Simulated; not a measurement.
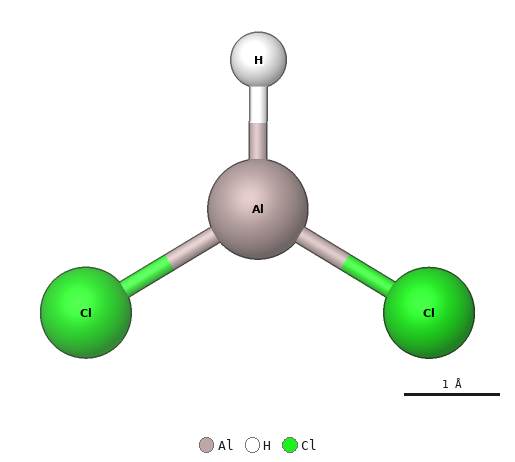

Figure 1. The starting structure (ball-and-stick view, seen on its broad side). Sticks mark near contacts.

# Nudged elastic band, with input and output: AlHCl$_{2}$

- system: AlHCl$_{2}$
- method: RKS PBE0-D4/cc-pVDZ

It belongs to a series of runs on one base structure; here: band between the two ends.

### Log
```
Engine: dft, x86_64-unknown-linux-gnu
Functional definition: PBE0
  parameter a = 0.25
  parameter kappa = 0.804
  parameter beta = 0.06672455060314922
  exchange = (1 - a)*pbe_x(kappa = kappa, mu = beta*pi^2/3) + a*exact_x
  correlation = pbe_c(beta = beta)
667 factors; integrals over basis functions are off by at most 3.5e-4 eV
mean field evaluation 1: about -31650.0674 eV, gradient 1.6e1 eV
mean field evaluation 2: about -31650.1125 eV, gradient 1.6e1 eV
mean field evaluation 4: about -31650.8559 eV, gradient 3.0e-1 eV
mean field evaluation 8: about -31650.8703 eV, gradient 7.3e-3 eV
mean field -31650.87027488 eV, -1163.1480288715 hartree, gradient 3.2e-5 eV, S^2 0.000000; 0 other end points of the search recorded, 0 dependent functions left out
the calculation of the forces begins
reference -31650.87030127 eV, -1163.1480298412 hartree; 24, 24 occupied and 35, 35 virtual orbitals, 667 factors
671 factors; integrals over basis functions are off by at most 1.4e-3 eV
mean field evaluation 16: about -31648.0192 eV, gradient 1.7e1 eV
mean field -31648.92618116 eV, -1163.0765847449 hartree, gradient 2.3e-5 eV, S^2 0.000000; 0 other end points of the search recorded, 0 dependent functions left out
[... from here on the field's lines of each further geometry are left out, up to the last ...]
NEB iter   1: max|band force component| = 8.010e0 eV/Å  barrier→ = 3.5542 eV  barrier← = 1.6261 eV  Δτ_max = 0.2000 Å  (231 SCF iters)
NEB iter   2: max|band force component| = 1.550e0 eV/Å  barrier→ = 2.7244 eV  barrier← = 0.7963 eV  Δτ_max = 0.1984 Å  (198 SCF iters)
NEB iter   3: max|band force component| = 1.335e0 eV/Å  barrier→ = 2.9736 eV  barrier← = 1.0455 eV  Δτ_max = 0.1989 Å  (196 SCF iters)
NEB iter   4: max|band force component| = 3.616e0 eV/Å  barrier→ = 2.6713 eV  barrier← = 0.7433 eV  Δτ_max = 0.0994 Å  (199 SCF iters)
NEB iter   5: max|band force component| = 9.752e-1 eV/Å  barrier→ = 2.7129 eV  barrier← = 0.7848 eV  Δτ_max = 0.1936 Å  (188 SCF iters)
NEB iter   6: max|band force component| = 1.468e0 eV/Å  barrier→ = 2.7614 eV  barrier← = 0.8333 eV  Δτ_max = 0.1015 Å  (187 SCF iters)
NEB iter   7: max|band force component| = 6.653e-1 eV/Å  barrier→ = 2.7505 eV  barrier← = 0.8224 eV  Δτ_max = 0.2000 Å  (187 SCF iters)
NEB iter   8: max|band force component| = 7.120e-1 eV/Å  barrier→ = 2.6776 eV  barrier← = 0.7495 eV  CI = image 3  Δτ_max = 0.2000 Å  (192 SCF iters)
NEB iter   9: max|band force component| = 2.287e-1 eV/Å  barrier→ = 2.7475 eV  barrier← = 0.8194 eV  CI = image 3  Δτ_max = 0.1232 Å  (192 SCF iters)
NEB iter  10: max|band force component| = 7.026e-2 eV/Å  barrier→ = 2.7475 eV  barrier← = 0.8194 eV  CI = image 3  Δτ_max = 0.0494 Å  (162 SCF iters)
the calculation of the forces begins
reference -31648.91380813 eV, -1163.0761300445 hartree; 24, 24 occupied and 35, 35 virtual orbitals, 670 factors
669 factors; integrals over basis functions are off by at most 1.6e-3 eV
mean field evaluation 736: about -31645.2458 eV, gradient 2.9e1 eV
mean field -31648.12300168 eV, -1163.0470684435 hartree, gradient 3.5e-5 eV, S^2 0.000000; 1 other end points of the search recorded, 0 dependent functions left out
the calculation of the forces begins
reference -31648.12302535 eV, -1163.0470693132 hartree; 24, 24 occupied and 35, 35 virtual orbitals, 669 factors
NEB iter  11: max|band force component| = 1.795e-2 eV/Å  barrier→ = 2.7474 eV  barrier← = 0.8194 eV  CI = image 3  Δτ_max = 0.0000 Å  (342 SCF iters)
```

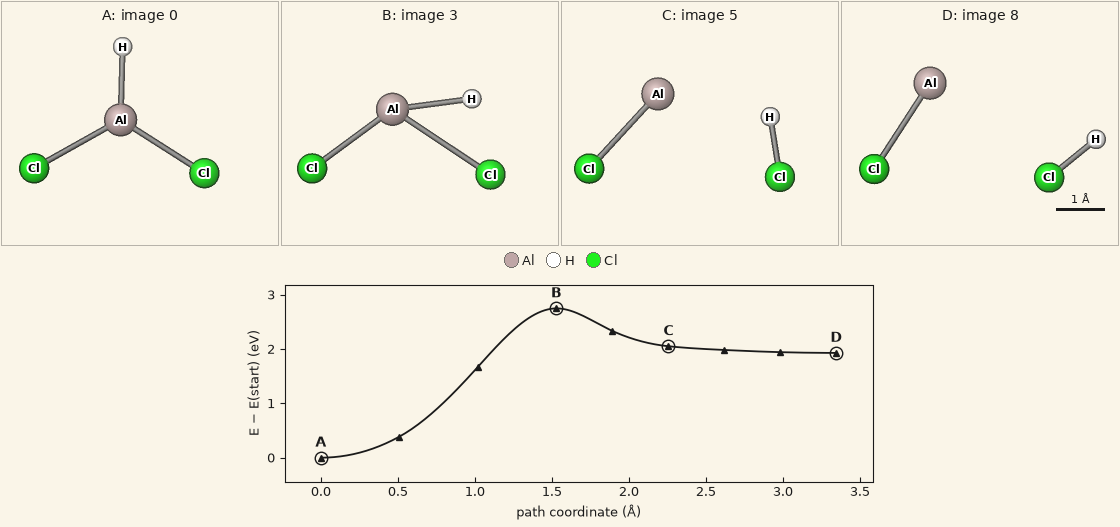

Figure 2. Images of the last band (counted from 0; ball-and-stick, seen on its broad side) above the energy along the path; the line is a cubic interpolation that uses the forces. The highest image is number 3, 2.747 eV above the start and 0.819 eV above the end (the climbing image); the end lies 1.928 eV above the start. The path is 3.35 Å long. The band converged in 11 iterations.

```
Total energy: -31648.19903745 eV, -1163.0498627064 hartree
Atom 0 at    -0.374467    -0.000000     0.550013 Å, force    -0.000632    -0.000000    -0.000117 eV/Å
Atom 1 at     1.082098     0.000000     1.435486 Å, force     0.000223     0.000000     0.000086 eV/Å
Atom 2 at     2.090945    -0.000000     0.104021 Å, force     0.000313    -0.000000    -0.000060 eV/Å
Atom 3 at    -1.431776     0.000000    -1.300321 Å, force     0.000095     0.000000     0.000091 eV/Å
Dipole moment:    -0.253485     0.000000     0.314647 e Å
this run last wrote the band of iteration 11 to [file]
```

### The last band as extended XYZ (Å, eV, eV/Å)
```
4
Properties=species:S:1:pos:R:3:forces:R:3 image=0 energy=-31650.94646
Al    0.3190    0.0000    0.3489   -0.0142   0.0000  -0.0084
H     0.0902    0.0000    1.9031   -0.0041   0.0000   0.0065
Cl    2.2692    0.0000   -0.4653   -0.0051   0.0000  -0.0081
Cl   -1.3117    0.0000   -0.9974    0.0233   0.0000   0.0100
4
Properties=species:S:1:pos:R:3:forces:R:3 image=1 energy=-31650.55843
Al    0.1269    0.0000    0.3376    0.7304   0.0000  -0.2218
H     0.4588    0.0000    1.8595   -1.0249   0.0000   0.5189
Cl    2.1599    0.0000   -0.2537    0.2406   0.0000  -0.6788
Cl   -1.3789    0.0000   -1.1543    0.0538   0.0000   0.3816
4
Properties=species:S:1:pos:R:3:forces:R:3 image=2 energy=-31649.27401
Al   -0.1023    0.0000    0.4149    1.7591   0.0000  -0.7886
H     0.8089    0.0000    1.6876   -1.6212   0.0000   1.5312
Cl    2.0795    0.0000   -0.0654   -0.0797   0.0000  -1.2294
Cl   -1.4193    0.0000   -1.2479   -0.0582   0.0000   0.4869
4
Properties=species:S:1:pos:R:3:forces:R:3 image=3 energy=-31648.19901
Al   -0.3745    0.0000    0.5500   -0.0006   0.0000  -0.0001
H     1.0821    0.0000    1.4355    0.0002   0.0000   0.0001
Cl    2.0909    0.0000    0.1040    0.0003   0.0000  -0.0001
Cl   -1.4318    0.0000   -1.3003    0.0001   0.0000   0.0001
4
Properties=species:S:1:pos:R:3:forces:R:3 image=4 energy=-31648.61474
Al   -0.6020    0.0000    0.6308   -0.8676   0.0000   0.2885
H     1.2859    0.0000    1.2992    0.7323   0.0000  -0.4898
Cl    2.1290    0.0000    0.2064    0.1486   0.0000   0.4328
Cl   -1.4460    0.0000   -1.3472   -0.0133   0.0000  -0.2315
4
Properties=species:S:1:pos:R:3:forces:R:3 image=5 energy=-31648.89578
Al   -0.8956    0.0000    0.6180   -0.2581   0.0000   0.0077
H     1.4313    0.0000    1.3479    0.1658   0.0000   0.0245
Cl    2.2319    0.0000    0.3164    0.1085   0.0000   0.0135
Cl   -1.4007    0.0000   -1.4931   -0.0162   0.0000  -0.0457
4
Properties=species:S:1:pos:R:3:forces:R:3 image=6 energy=-31648.96439
Al   -1.0946    0.0000    0.5080   -0.0683   0.0000  -0.0190
H     1.6278    0.0000    1.5519    0.0964   0.0000   0.0583
Cl    2.1871    0.0000    0.3852   -0.0152   0.0000  -0.0109
Cl   -1.3535    0.0000   -1.6559   -0.0129   0.0000  -0.0284
4
Properties=species:S:1:pos:R:3:forces:R:3 image=7 energy=-31649.00471
Al   -1.2305    0.0000    0.4246   -0.0259   0.0000  -0.0063
H     1.8497    0.0000    1.7048    0.0584   0.0000   0.0239
Cl    2.0146    0.0000    0.4229   -0.0373   0.0000  -0.0030
Cl   -1.2669    0.0000   -1.7631    0.0048   0.0000  -0.0146
4
Properties=species:S:1:pos:R:3:forces:R:3 image=8 energy=-31649.01839
Al   -1.4050    0.0000    0.3770   -0.0003   0.0000  -0.0001
H     2.0630    0.0000    1.7417    0.0001   0.0000  -0.0015
Cl    1.8304    0.0000    0.4696   -0.0008   0.0000   0.0008
Cl   -1.1215    0.0000   -1.7991    0.0010   0.0000   0.0008
```

The run was set up as follows.

### Input
```yaml
crystal:
  periodic: [false, false, false]
  atoms:
    - { symbol: Al, position_ang: [0.319031, 0.0, 0.348889] }
    - { symbol: H, position_ang: [0.090243, 0.0, 1.903055] }
    - { symbol: Cl, position_ang: [2.269198, 0.0, -0.465299] }
    - { symbol: Cl, position_ang: [-1.311671, 0.0, -0.997446] }
basis:
  gaussian: { orbitals: cc-pVDZ }
hamiltonian:
  xc: pbe0
  dispersion: d4
neb:
  order_check: false
  images: 7
  f_tol: 0.05
  max_iterations: 60
  final_atoms:
    - { symbol: Al, position_ang: [-1.40502067, 0.0, 0.37697717] }
    - { symbol: H, position_ang: [2.06300075, 0.0, 1.74168516] }
    - { symbol: Cl, position_ang: [1.83036841, 0.0, 0.46959588] }
    - { symbol: Cl, position_ang: [-1.12154749, 0.0, -1.7990592] }
  initial_path:
    images:
      - { positions_ang: [[0.319031, 0.0, 0.348889], [0.090243, 0.0, 1.903055], [2.269198, 0.0, -0.465299], [-1.311671, 0.0, -0.997446]] }
      - { positions_ang: [[0.23942784, 0.0, 0.26140003], [0.29160426, 0.0, 1.80587551], [2.30129429, 0.0, -0.24946824], [-1.46552539, 0.0, -1.0286083]] }
      - { positions_ang: [[0.15982468, 0.0, 0.17391106], [0.49296553, 0.0, 1.70869602], [2.33339057, 0.0, -0.03363747], [-1.61937978, 0.0, -1.05977061]] }
      - { positions_ang: [[0.08022152, 0.0, 0.08642209], [0.69432679, 0.0, 1.61151653], [2.36548686, 0.0, 0.18219329], [-1.77323417, 0.0, -1.09093291]] }
      - { positions_ang: [[0.00061835, 0.0, -0.00106688], [0.89568805, 0.0, 1.51433704], [2.39758315, 0.0, 0.39802406], [-1.92708855, 0.0, -1.12209521]] }
      - { positions_ang: [[-0.3507914, 0.0, 0.09344413], [1.18751623, 0.0, 1.57117407], [2.25577947, 0.0, 0.41591701], [-1.72570329, 0.0, -1.29133621]] }
      - { positions_ang: [[-0.70220116, 0.0, 0.18795514], [1.4793444, 0.0, 1.6280111], [2.11397578, 0.0, 0.43380997], [-1.52431802, 0.0, -1.46057721]] }
      - { positions_ang: [[-1.05361091, 0.0, 0.28246616], [1.77117257, 0.0, 1.68484813], [1.9721721, 0.0, 0.45170292], [-1.32293276, 0.0, -1.62981821]] }
      - { positions_ang: [[-1.40502067, 0.0, 0.37697717], [2.06300075, 0.0, 1.74168516], [1.83036841, 0.0, 0.46959588], [-1.12154749, 0.0, -1.7990592]] }
```

Launched with:
```bash
dft run input.yaml --threads 1 --pin off --max-ram 2048MiB --backend cpu --events-out ev --progress --plain --runs-dir out
```

### Summary

| quantity | value |
| --- | --- |
| outcome | converged |
| highest image above the start | 2.747 eV |
| highest image above the end | 0.819 eV |
| hardware | 1 thread of AMD EPYC (Zen 3), 32 GiB of memory available, shared host |
| wall time | 2.1 min |
| peak memory | 0.14 GiB |

### Remarks

Whether the highest image is a saddle point, and of what order, was not checked.
